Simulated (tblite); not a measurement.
# Geometry relaxation, with input and output: Si11As18PH33 (part 1 of 2)

The run: geometry relaxation of Si11As18PH33. Method and program: GFN1-xTB geometry optimisation, gas phase (tblite 0.8.0).

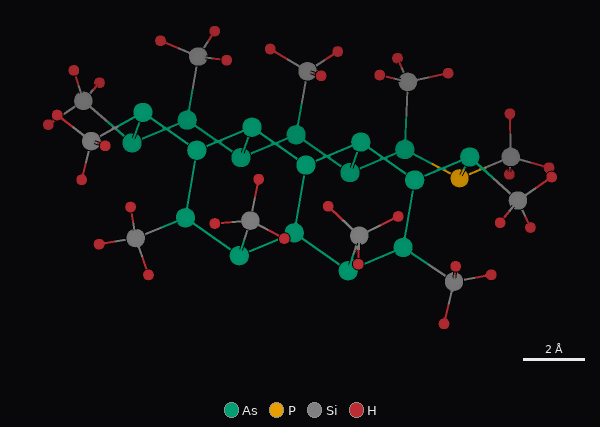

Fig. 1: The starting structure (ball-and-stick view, seen at a tilt). Bond lengths as drawn: As–As 2.37 to 2.39 Å, As–P 2.26 Å, As–Si 2.30 to 2.32 Å, H–Si 1.42 to 1.44 Å and P–Si 2.21 Å.

Input:
```
{"job": {"kind": "relax", "xc": "GFN1-xTB", "basis": "xTB"}, "charge": 0, "multiplicity": 1}
As     0.041700    -1.323900    -2.987200
As    -1.800200    -1.331200    -1.475500
As    -3.608400    -1.332900    -3.005300
As    -5.447300    -1.338000    -1.494500
As     0.004400    -1.349200     1.935800
As    -1.831200    -1.355500     3.447600
As    -3.643600    -1.350200     1.908300
As     0.012100     0.849600     1.013600
As    -1.804100     0.849800    -0.527300
As    -3.644100     0.841300     0.990700
As    -5.459400     0.843300    -0.551400
P      5.488200    -1.088700    -1.622500
As     3.683300    -1.310900    -2.960100
As     1.855300    -1.327700    -1.450300
As     3.652900    -1.340500     1.952600
As     1.820000    -1.354900     3.476400
As     5.494600     0.864600    -0.478100
As     3.657400     0.847400     1.034700
As     1.842800     0.859600    -0.501200
Si     0.040000     0.878300    -3.689800
H      0.355400     1.714800    -2.573100
H     -1.266200     1.191900    -4.195200
H      1.023200     1.025000    -4.716100
Si    -3.619200     0.864400    -3.715200
H     -2.797700     1.633600    -2.818900
H     -4.968900     1.347800    -3.692000
H     -3.083800     0.918300    -5.042400
Si    -7.120600    -1.152900    -3.068600
H     -7.666400     0.166900    -2.995500
H     -8.124000    -2.130100    -2.779100
H     -6.545600    -1.385400    -4.362200
Si    -1.836100     0.840000     4.175300
H     -1.711300     1.691900     3.031200
H     -0.725000     1.022900     5.066100
H     -3.067500     1.087900     4.851500
Si    -5.333500    -1.169400     3.473200
H     -4.826900    -1.604500     4.737600
H     -6.422100    -1.999700     3.059200
H     -5.743000     0.193700     3.541800
Si    -7.151000     0.649200     1.015800
H     -7.231000    -0.727300     1.419500
H     -8.366600     1.063500     0.414900
H     -6.819700     1.478100     2.130400
Si     7.191900    -1.077600    -3.023700
H      6.994700    -0.114000    -4.073000
H      7.367400    -2.361900    -3.644400
H      8.422100    -0.744800    -2.354600
Si     3.424600     0.748700    -3.980200
H      2.363200     1.442900    -3.325300
H      3.109400     0.532000    -5.359000
H      4.651300     1.463700    -3.854000
Si     5.334100    -1.165400     3.535900
H      6.590500    -1.226400     2.867400
H      5.192300    -2.255700     4.453800
H      5.177100     0.083900     4.214700
Si     1.815900     0.838700     4.202700
H      0.659800     1.478000     3.676600
H      3.007100     1.482000     3.723800
H      1.788400     0.833100     5.636700
Si     7.159400     0.616300     1.101100
H      6.558100     0.669800     2.402200
H      8.105100     1.679400     0.936300
H      7.796100    -0.650800     0.895600
```

The first line tells a small driver script what to run in tblite; the rest is the geometry in Å.

Run as:
```bash
OMP_NUM_THREADS=8 python <driver script> task.json out
```

Output:
```
step      E/eV     max force
  0   -2281.06283    1.467
  1   -2281.48165    1.181
  2   -2282.21289    0.902
  3   -2282.41086    0.838
  4   -2282.76250    0.632
  5   -2282.87645    0.609
  6   -2283.00178    0.474
  7   -2283.09425    0.411
  8   -2283.17876    0.375
  9   -2283.23521    0.372
 10   -2283.30308    0.495
 11   -2283.40590    0.655
 12   -2283.53784    0.569
 13   -2283.64482    0.443
 14   -2283.70476    0.362
 15   -2283.74227    0.266
 16   -2283.77080    0.256
 17   -2283.79433    0.218
 18   -2283.81364    0.239
 19   -2283.83303    0.265
 20   -2283.85586    0.248
 21   -2283.87579    0.179
 22   -2283.88590    0.107
 23   -2283.89020    0.105
 24   -2283.89467    0.102
 25   -2283.90221    0.158
 26   -2283.91258    0.175
 27   -2283.92350    0.183
 28   -2283.93245    0.167
 29   -2283.93971    0.118
 30   -2283.94637    0.110
 31   -2283.95277    0.111
 32   -2283.95883    0.127
 33   -2283.96558    0.130
 34   -2283.97415    0.152
 35   -2283.98332    0.151
 36   -2283.98991    0.121
 37   -2283.99354    0.101
 38   -2283.99641    0.091
 39   -2284.00064    0.124
 40   -2284.00697    0.146
 41   -2284.01428    0.117
 42   -2284.02026    0.106
 43   -2284.02446    0.080
 44   -2284.02808    0.102
 45   -2284.03184    0.119
 46   -2284.03564    0.097
 47   -2284.03958    0.112
 48   -2284.04404    0.104
 49   -2284.04899    0.131
 50   -2284.05326    0.110
 51   -2284.05607    0.082
 52   -2284.05816    0.092
 53   -2284.06059    0.093
 54   -2284.06392    0.120
 55   -2284.06773    0.101
 56   -2284.07104    0.096
 57   -2284.07355    0.084
 58   -2284.07560    0.062
 59   -2284.07733    0.056
 60   -2284.07858    0.047
 61   -2284.07955    0.048
 62   -2284.08065    0.064
 63   -2284.08221    0.084
 64   -2284.08403    0.071
 65   -2284.08552    0.052
 66   -2284.08651    0.043
 67   -2284.08735    0.056
 68   -2284.08838    0.061
 69   -2284.08970    0.060
 70   -2284.09113    0.058
 71   -2284.09257    0.058
 72   -2284.09407    0.058
 73   -2284.09562    0.058
 74   -2284.09697    0.050
 75   -2284.09797    0.041
 76   -2284.09886    0.047
 77   -2284.10003    0.061
 78   -2284.10172    0.072
 79   -2284.10367    0.063
 80   -2284.10528    0.059
 81   -2284.10637    0.046
 82   -2284.10725    0.049
 83   -2284.10819    0.056
 84   -2284.10926    0.048
 85   -2284.11045    0.057
 86   -2284.11189    0.063
 87   -2284.11370    0.063
 88   -2284.11565    0.074
 89   -2284.11720    0.062
 90   -2284.11827    0.042
 91   -2284.11927    0.051
 92   -2284.12081    0.068
 93   -2284.12323    0.103
 94   -2284.12630    0.111
 95   -2284.12900    0.093
 96   -2284.13124    0.067
 97   -2284.13303    0.058
 98   -2284.13520    0.086
 99   -2284.13706    0.074
100   -2284.13934    0.085
101   -2284.14201    0.077
102   -2284.14584    0.110
103   -2284.15005    0.121
104   -2284.15338    0.081
105   -2284.15510    0.085
106   -2284.15697    0.068
107   -2284.15898    0.079
108   -2284.16274    0.088
109   -2284.16585    0.090
110   -2284.16971    0.109
111   -2284.17288    0.097
112   -2284.17590    0.082
113   -2284.17753    0.054
114   -2284.17873    0.054
115   -2284.17982    0.054
116   -2284.18095    0.062
117   -2284.18211    0.057
118   -2284.18336    0.058
119   -2284.18465    0.058
120   -2284.18592    0.055
121   -2284.18711    0.053
122   -2284.18826    0.068
123   -2284.18939    0.055
124   -2284.19057    0.051
125   -2284.19169    0.062
126   -2284.19279    0.069
127   -2284.19398    0.071
128   -2284.19522    0.062
129   -2284.19630    0.045
130   -2284.19710    0.042
131   -2284.19769    0.039
132   -2284.19822    0.035
133   -2284.19876    0.036
134   -2284.19933    0.037
135   -2284.19998    0.046
136   -2284.20075    0.049
137   -2284.20159    0.056
138   -2284.20231    0.043
139   -2284.20276    0.034
140   -2284.20307    0.028
141   -2284.20336    0.030
142   -2284.20370    0.039
143   -2284.20404    0.030
144   -2284.20437    0.032
145   -2284.20468    0.030
146   -2284.20496    0.021
147   -2284.20518    0.023
148   -2284.20534    0.018
```

Trajectory as extended XYZ (Å, eV, eV/Å), 8 of the 24 frames kept, from step=0 to step=148:
```
63
Properties=species:S:1:pos:R:3:forces:R:3 step=0 energy=-2281.06283
As    0.0417   -1.3239   -2.9872   -0.0300   0.0990  -0.7310
As   -1.8002   -1.3312   -1.4755    0.1670  -0.4840   0.7640
As   -3.6084   -1.3329   -3.0053    0.1450   0.0170  -0.7230
As   -5.4473   -1.3380   -1.4945    0.0290  -0.7610   0.5340
As    0.0044   -1.3492    1.9358    0.0390  -0.4340  -0.6960
As   -1.8312   -1.3555    3.4476    0.2350   0.0570   0.6960
As   -3.6436   -1.3502    1.9083   -0.0370  -0.6320  -0.4360
As    0.0121    0.8496    1.0136    0.0610   0.2240   0.1100
As   -1.8041    0.8498   -0.5273    0.1520   0.3400  -0.0310
As   -3.6441    0.8413    0.9907    0.0360   0.4190   0.2750
As   -5.4594    0.8433   -0.5514    0.0690   0.6860  -0.2160
P     5.4882   -1.0887   -1.6225    0.3740  -1.2440   0.6830
As    3.6833   -1.3109   -2.9601   -0.2070  -0.0780  -0.9650
As    1.8553   -1.3277   -1.4503   -0.0520  -0.4350   0.8780
As    3.6529   -1.3405    1.9526    0.0780  -0.7220  -0.4100
As    1.8200   -1.3549    3.4764   -0.1540   0.0130   0.6150
As    5.4946    0.8646   -0.4781   -0.1750   1.1940  -0.3390
As    3.6574    0.8474    1.0347   -0.0180   0.2630   0.1690
As    1.8428    0.8596   -0.5012    0.1310   0.2460  -0.1410
Si    0.0400    0.8783   -3.6898   -0.1170  -0.8860   0.4170
H     0.3554    1.7148   -2.5731   -0.2390   0.5360  -0.1550
H    -1.2662    1.1919   -4.1952    0.3860   0.1310  -0.2050
H     1.0232    1.0250   -4.7161   -0.4990   0.1320  -0.6410
Si   -3.6192    0.8644   -3.7152   -0.0700  -0.6510   0.3900
H    -2.7977    1.6336   -2.8189   -0.4260   0.4940  -0.1610
H    -4.9689    1.3478   -3.6920   -0.2600   0.2390  -0.1720
H    -3.0838    0.9183   -5.0424   -0.3380   0.1870  -0.3760
Si   -7.1206   -1.1529   -3.0686    0.8790   0.1740   0.5600
H    -7.6664    0.1669   -2.9955   -0.4230   0.2580  -0.2550
H    -8.1240   -2.1301   -2.7791   -0.3670  -0.1710  -0.0960
H    -6.5456   -1.3854   -4.3622   -0.2050  -0.0380  -0.4110
Si   -1.8361    0.8400    4.1753    0.0620  -0.9580  -0.4500
H    -1.7113    1.6919    3.0312   -0.0630   0.5340   0.2060
H    -0.7250    1.0229    5.0661   -0.3480   0.0960   0.5220
H    -3.0675    1.0879    4.8515   -0.3470   0.2290   0.2090
Si   -5.3335   -1.1694    3.4732    0.8210   0.0130  -0.6470
H    -4.8269   -1.6045    4.7376   -0.1030  -0.1090   0.4480
H    -6.4221   -1.9997    3.0592   -0.2610  -0.2750   0.2550
H    -5.7430    0.1937    3.5418   -0.2840   0.2440   0.4560
Si   -7.1510    0.6492    1.0158    1.1020  -0.2360  -0.5980
H    -7.2310   -0.7273    1.4195   -0.3990  -0.1150   0.1680
H    -8.3666    1.0635    0.4149   -0.6060   0.1320  -0.1070
H    -6.8197    1.4781    2.1304   -0.2860   0.3300   0.2110
Si    7.1919   -1.0776   -3.0237   -0.5670   0.3810   0.1990
H     6.9947   -0.1140   -4.0730    0.2000   0.1660  -0.3820
H     7.3674   -2.3619   -3.6444   -0.0340  -0.2680  -0.0700
H     8.4221   -0.7448   -2.3546    0.1720   0.0390   0.1570
Si    3.4246    0.7487   -3.9802    0.2650  -0.8380   0.5280
H     2.3632    1.4429   -3.3253    0.4660   0.6070   0.2300
H     3.1094    0.5320   -5.3590    0.0830   0.1620  -0.3570
H     4.6513    1.4637   -3.8540    0.3360   0.4150  -0.1290
Si    5.3341   -1.1654    3.5359   -1.0000   0.0680  -0.5540
H     6.5905   -1.2264    2.8674    0.3920  -0.7000   0.2830
H     5.1923   -2.2557    4.4538    0.0660  -0.2200   0.3250
H     5.1771    0.0839    4.2147    0.2710   0.1840   0.4980
Si    1.8159    0.8387    4.2027    0.3030  -0.8680  -0.3380
H     0.6598    1.4780    3.6766    0.2000   0.6380  -0.1670
H     3.0071    1.4820    3.7238    0.0760   0.3680   0.2530
H     1.7884    0.8331    5.6367    0.0190   0.2300   0.2520
Si    7.1594    0.6163    1.1011   -0.6940  -0.1190  -0.6880
H     6.5581    0.6698    2.4022    0.2590   0.6930   0.1680
H     8.1051    1.6794    0.9363    0.3060   0.1940   0.0340
H     7.7961   -0.6508    0.8956    0.4270  -0.1920   0.1520
63
Properties=species:S:1:pos:R:3:forces:R:3 step=3 energy=-2282.41086
As    0.0405   -1.3400   -3.0341    0.0500  -0.6240   0.4150
As   -1.7850   -1.3718   -1.4151    0.0490   0.0070  -0.0830
As   -3.5919   -1.3516   -3.0552    0.1490  -0.4980   0.3000
As   -5.4297   -1.4011   -1.4394    0.3750   0.0430   0.2140
As    0.0083   -1.3868    1.8789    0.0280  -0.0440   0.0320
As   -1.8083   -1.3757    3.4946    0.1140  -0.6110  -0.3240
As   -3.6312   -1.4055    1.8612    0.3580  -0.0530  -0.2360
As    0.0202    0.8678    1.0236    0.1020  -0.0380   0.0190
As   -1.7900    0.8781   -0.5294    0.0500  -0.0190   0.0280
As   -3.6392    0.8758    1.0171    0.0920  -0.0420   0.0840
As   -5.4375    0.9000   -0.5851    0.4190  -0.0490  -0.3590
P     5.5039   -1.1893   -1.5537   -0.2900   0.0990   0.2040
As    3.6720   -1.3450   -3.0223    0.1250  -0.6860   0.4650
As    1.8516   -1.3654   -1.3824    0.0270  -0.0450  -0.1430
As    3.6455   -1.4056    1.9064   -0.3210  -0.1280  -0.2840
As    1.8058   -1.3761    3.5179   -0.0460  -0.5420  -0.2870
As    5.4698    0.9584   -0.5273   -0.2440  -0.2000  -0.4900
As    3.6558    0.8670    1.0511   -0.0030  -0.0950   0.0350
As    1.8553    0.8797   -0.5139    0.0410  -0.0340  -0.0230
Si    0.0406    0.8224   -3.6604    0.1840   0.3750  -0.1170
H     0.3286    1.7638   -2.5971   -0.2010   0.1990  -0.3160
H    -1.2291    1.2036   -4.2155    0.1350   0.0160  -0.1010
H     0.9633    1.0353   -4.7691   -0.4700  -0.0100  -0.0880
Si   -3.6323    0.8248   -3.6959   -0.2050   0.3090  -0.2480
H    -2.8442    1.6832   -2.8375   -0.3890   0.2760  -0.1960
H    -4.9859    1.3665   -3.7095    0.0370  -0.0230  -0.1090
H    -3.1254    0.9358   -5.0654   -0.4030   0.0670   0.1430
Si   -7.0612   -1.1420   -3.0262   -0.2430  -0.0450  -0.0960
H    -7.7015    0.1793   -3.0212    0.0130  -0.2670  -0.1250
H    -8.1431   -2.1304   -2.7932    0.2630   0.3400  -0.1500
H    -6.5704   -1.3865   -4.3908   -0.2330   0.0720   0.1910
Si   -1.8408    0.7819    4.1492   -0.2040   0.4650   0.2320
H    -1.7184    1.7404    3.0613   -0.0520   0.1560   0.4040
H    -0.7695    1.0296    5.1122   -0.4620  -0.0370   0.1290
H    -3.0850    1.1050    4.8610    0.1730  -0.0440  -0.1720
Si   -5.2764   -1.1697    3.4308   -0.2130  -0.0460   0.2530
H    -4.8415   -1.6103    4.7663   -0.1410   0.0790  -0.2120
H    -6.4327   -2.0170    3.0907    0.2880   0.1180   0.3010
H    -5.7650    0.2017    3.5871    0.0550  -0.3450   0.2310
Si   -7.0832    0.6411    0.9686   -0.4450   0.1930   0.0840
H    -7.2695   -0.7319    1.4331   -0.1550   0.2410  -0.0500
H    -8.3965    1.0662    0.4167    0.4040  -0.1750   0.1850
H    -6.8522    1.5016    2.1366   -0.2560  -0.0830  -0.3240
Si    7.1553   -1.0532   -3.0124    0.0950  -0.1210  -0.0280
H     7.0137   -0.1000   -4.1062    0.0710  -0.0330   0.0130
H     7.3611   -2.3718   -3.6438   -0.1060   0.2850   0.1490
H     8.4276   -0.7428   -2.3448   -0.2400  -0.0190  -0.0720
Si    3.4521    0.7019   -3.9494    0.1770   0.4570  -0.2290
H     2.4197    1.4992   -3.3077    0.5420   0.2220  -0.0280
H     3.1230    0.5505   -5.3755    0.2000   0.1510   0.3090
H     4.6730    1.4962   -3.8684   -0.0580  -0.0120  -0.1110
Si    5.2647   -1.1635    3.4988    0.2690  -0.1060   0.2400
H     6.6089   -1.2960    2.9062   -0.3450  -0.3620   0.4190
H     5.1975   -2.2647    4.4755   -0.0570   0.2300  -0.1110
H     5.2045    0.0899    4.2575    0.1410  -0.3120   0.0280
Si    1.8354    0.7861    4.1826   -0.0410   0.4260   0.1640
H     0.6958    1.5347    3.6668    0.5040   0.1860   0.0850
H     3.0120    1.5160    3.7522   -0.0260   0.1050   0.2550
H     1.7909    0.8551    5.6467    0.0250   0.0870  -0.2530
Si    7.1128    0.6133    1.0450    0.1960   0.1690  -0.0340
H     6.5882    0.7392    2.4081    0.2680   0.3680  -0.2790
H     8.1233    1.6839    0.9400   -0.1370  -0.2680  -0.0230
H     7.8312   -0.6585    0.9113   -0.0360   0.2770   0.0900
63
Properties=species:S:1:pos:R:3:forces:R:3 step=7 energy=-2283.09425
As    0.0530   -1.4122   -2.9887    0.0520   0.3720  -0.0200
As   -1.7664   -1.3899   -1.3923    0.0270   0.0600   0.1160
As   -3.5523   -1.4118   -3.0294    0.0460   0.3560   0.0000
As   -5.3687   -1.4154   -1.3959   -0.1050   0.0870  -0.1930
As    0.0180   -1.4160    1.8513    0.0400   0.0160  -0.0840
As   -1.7760   -1.4446    3.4627   -0.0260   0.3740  -0.0500
As   -3.5841   -1.4356    1.8174   -0.1670   0.0900   0.1660
As    0.0455    0.8635    1.0312    0.0190  -0.1060  -0.0140
As   -1.7700    0.8850   -0.5239    0.0500  -0.0770  -0.0070
As   -3.6111    0.8768    1.0412    0.1040  -0.1260  -0.0580
As   -5.3680    0.9063   -0.6350   -0.0550  -0.1310   0.2840
P     5.4760   -1.2162   -1.5002    0.0470   0.0110  -0.1140
As    3.6828   -1.4349   -2.9857   -0.0320   0.4030  -0.0770
As    1.8591   -1.3960   -1.3686    0.0740   0.0070   0.0790
As    3.6093   -1.4548    1.8547    0.1930   0.0990   0.1670
As    1.7925   -1.4391    3.4895    0.0610   0.3680  -0.0330
As    5.4232    0.9531   -0.6188    0.0320  -0.1430   0.2200
As    3.6549    0.8500    1.0568    0.0160  -0.1400  -0.1170
As    1.8671    0.8776   -0.5248   -0.0350  -0.1210  -0.0100
Si    0.0564    0.8040   -3.6539   -0.1570  -0.1640  -0.0250
H     0.2794    1.8415   -2.6696    0.0110   0.0530  -0.1750
H    -1.1972    1.2077   -4.2456   -0.1660  -0.1600   0.0480
H     0.8616    1.0401   -4.8316    0.1460  -0.0540  -0.0510
Si   -3.6773    0.8165   -3.7037   -0.1010  -0.1760   0.1200
H    -2.9521    1.7701   -2.8901   -0.1740   0.1030  -0.1010
H    -5.0139    1.3720   -3.7428   -0.2540  -0.1270  -0.0320
H    -3.2257    0.9598   -5.0714   -0.1160  -0.0150  -0.1140
Si   -7.0371   -1.1389   -3.0009    0.2580   0.0570   0.1400
H    -7.7185    0.1422   -3.0564    0.0120   0.0930   0.0460
H    -8.1198   -2.0821   -2.8224   -0.1300  -0.1580   0.1010
H    -6.6238   -1.3734   -4.3742    0.0810  -0.0040  -0.0670
Si   -1.8705    0.7700    4.1538    0.0140  -0.2740  -0.0850
H    -1.7295    1.8086    3.1551    0.0340   0.0880   0.1430
H    -0.8752    1.0273    5.1761   -0.0210  -0.0520   0.1310
H    -3.0952    1.1072    4.8436   -0.2750  -0.1020  -0.0190
Si   -5.2480   -1.1818    3.4264    0.2430  -0.0230  -0.1300
H    -4.8645   -1.6054    4.7569    0.1850  -0.0940   0.1510
H    -6.3975   -2.0172    3.1624   -0.1000  -0.1480  -0.0190
H    -5.7680    0.1493    3.6577    0.0070   0.0540   0.0290
Si   -7.0750    0.6598    0.9299    0.3370  -0.0600  -0.1930
H    -7.3185   -0.6853    1.4285    0.0240   0.0130  -0.0290
H    -8.3690    1.0458    0.4307   -0.2490   0.0980  -0.2790
H    -6.9165    1.5110    2.0885    0.0150   0.1340   0.0350
Si    7.1212   -1.0472   -2.9938   -0.1620   0.0930   0.0850
H     7.0348   -0.1055   -4.1101   -0.0710  -0.0350   0.1240
H     7.3357   -2.3386   -3.6215   -0.0760  -0.1180  -0.0140
H     8.3883   -0.7417   -2.3463   -0.0280   0.0440   0.1040
Si    3.5090    0.6948   -3.9350    0.1490  -0.2480   0.2740
H     2.5528    1.5821   -3.3001    0.1170   0.0590  -0.0170
H     3.1679    0.5908   -5.3414    0.0530   0.0120  -0.0120
H     4.7013    1.5178   -3.8994    0.2420  -0.0920  -0.0360
Si    5.2368   -1.1865    3.4966   -0.2630  -0.0920  -0.1360
H     6.5737   -1.4060    2.9987    0.1820  -0.0690  -0.0670
H     5.1763   -2.2427    4.4837   -0.2440  -0.1840   0.1920
H     5.2463    0.0337    4.2861    0.0100  -0.0290  -0.0160
Si    1.8547    0.7815    4.1801    0.1170  -0.1880  -0.1320
H     0.7960    1.6180    3.6729   -0.0140   0.1390   0.0200
H     3.0235    1.5563    3.8213    0.1680  -0.0470   0.1140
H     1.7952    0.8835    5.6233   -0.0270  -0.0480   0.0990
Si    7.0948    0.6429    0.9861   -0.1740   0.0610  -0.1840
H     6.6520    0.8486    2.3576   -0.0630   0.0490  -0.0180
H     8.1268    1.6541    0.9237    0.1940   0.1890  -0.2540
H     7.8389   -0.6081    0.9362   -0.0760   0.0230  -0.0100
```

A run of the GFN1-xTB geometry optimisation behind this (63 atoms in its input) took 31 s of wall time on 8 threads of Arm Neoverse V1, with a peak memory of 0.15 GiB. The host was shared, so the time is rough.
